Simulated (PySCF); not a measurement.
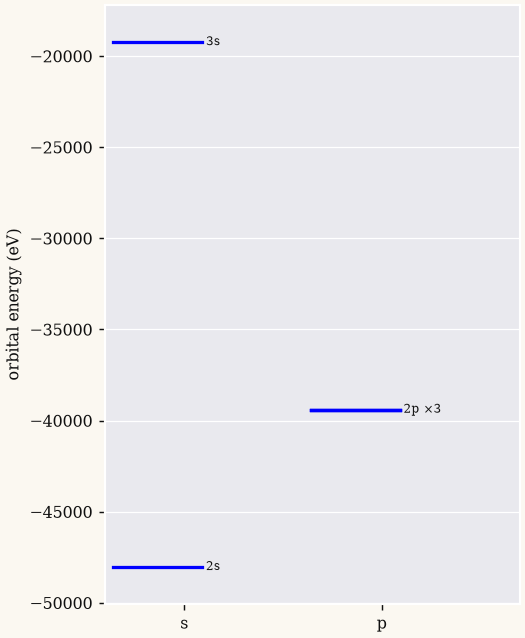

*Orbital energies of the mean field, from the top down to −48.03 keV, by angular momentum; ×n counts the orbitals under one label.*

The highest filled orbital is 3s at −19.23 keV, the lowest empty one p at −16.63 keV.

## Ds⁹⁸⁺: atomic calculation

Ds⁹⁸⁺, configuration 1s2 2s2 2p6 3s2, multiplicity 1. Computed at this level: unrestricted HF, even-tempered 16s13p4d4f, spin-free X2C-1e, Gaussian nucleus (PySCF).

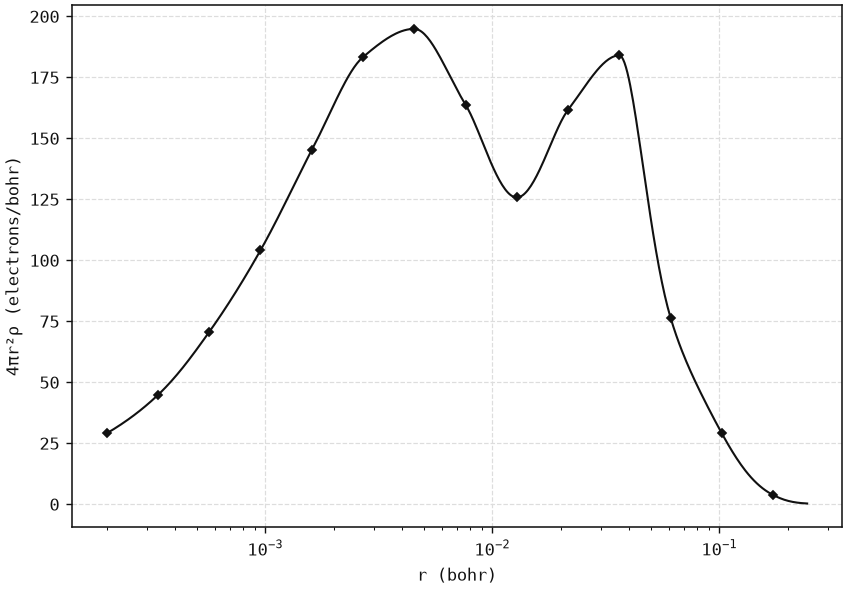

*Spherically averaged radial density 4πr²ρ of the mean field; markers are the stored points, which are sparse, and the line is a monotone interpolation between them.*

The largest stored value is 195 electrons/bohr at r = 0.0045 bohr. Root-mean-square radii of the shells: 1s 0.0111, 2s 0.0452, 2p 0.0453, 3s 0.111 bohr.

Input and output of the run follow.

### The input
```python
from pyscf import gto, scf, dft, mp, cc
mol = gto.M(atom="Ds 0 0 0", charge=98, spin=0, symmetry="D2h",
            basis=gto.etbs([(0, 16, 44, 2.5), (1, 13, 57, 2.5), (2, 4, 200, 2.7), (3, 4, 310, 2.7)]),
            nucmod="G")
mf = scf.UHF(mol).sfx2c1e()
mf.irrep_nelec = {'Ag': (3, 3), 'B1u': (1, 1), 'B2u': (1, 1), 'B3u': (1, 1)}
mf.kernel()
```

The script is an equivalent of what the driver set up; the driver started from orbitals of its own, so the log can be shorter than this script's would be, and it computed the properties (radii, ⟨L²⟩, response) afterwards. It held the occupations shell by shell, which the script's counts by irreducible representation don't always enforce.

### Output (extracts)
```
damping factor = 0
level_shift factor = 0
DIIS = <class 'pyscf.scf.diis.CDIIS'>
diis_start_cycle = 1
diis_space = 10
diis_damp = 0
SCF conv_tol = 1e-09
SCF conv_tol_grad = None
number electrons alpha = 6  beta = 6
cycle= 1 E= -29429.3529805677  delta_E= -3.64e-11  |g|= 1.02e-06  |ddm|= 5.13e-07
converged SCF energy = -29429.3529805677  <S^2> = -1.7763568e-14  2S+1 = 1
```

### Results in brief

| quantity | value |
| --- | --- |
| outcome | converged |
| total energy | −29429.3530 hartree |
| SCF iterations | 1 |
| hardware | 1 CPU thread, shared host |
| CPU time | 3.4 s (integrals apart) |

### Notes

Radii and densities are those of the two-component orbitals, without the picture-change correction, so the innermost s shells come out slightly too small (about 1 % for 1s near Z = 40, more for heavier atoms).
